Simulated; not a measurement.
# Counting the atoms in a cell of NaLaS₂

NaLaS₂, tetragonal, space group P4̄m2 (No. 115), with a = 5.009 Å and c = 3.953 Å. Cell and atoms were relaxed with PBEsol.

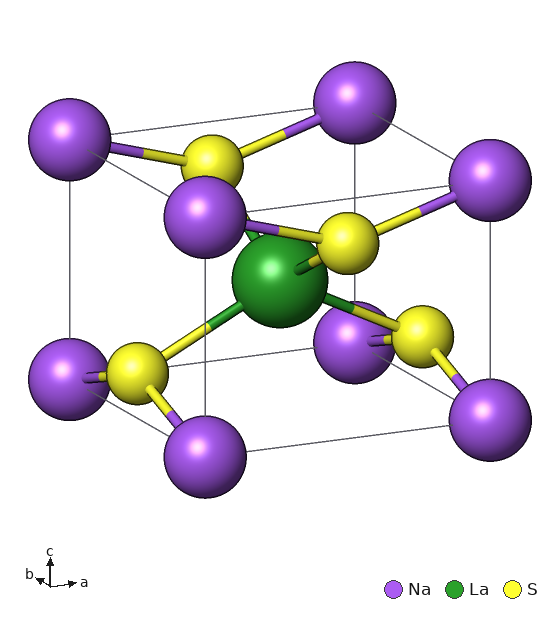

An atom on a face belongs half to this cell, one on an edge a quarter and one at a corner an eighth, since the neighbouring cells share it. That gives:

| element | place | drawn | share of each | atoms |
| --- | --- | --- | --- | --- |
| Na | at a corner | 8 | 1/8 | 1 |
| La | inside | 1 | 1 | 1 |
| S | on a face | 4 | 1/2 | 2 |

So the cell holds 1 Na, 1 La and 2 S, which is one formula unit of NaLaS₂.

Its volume is 99.15 Å³ and the atoms in it weigh 226.02 u, so the density is 226.02 × 1.6605 / 99.15 = 3.79 g/cm³.

The structure was constructed for the calculation and doesn't come from an experiment.

Measured cost: 12 s on 4 threads of Arm Neoverse V2, shared host (cell relaxation, PBEsol, NaLaS2, 4 atoms, k-mesh 6×6×8, cutoff 420 eV).
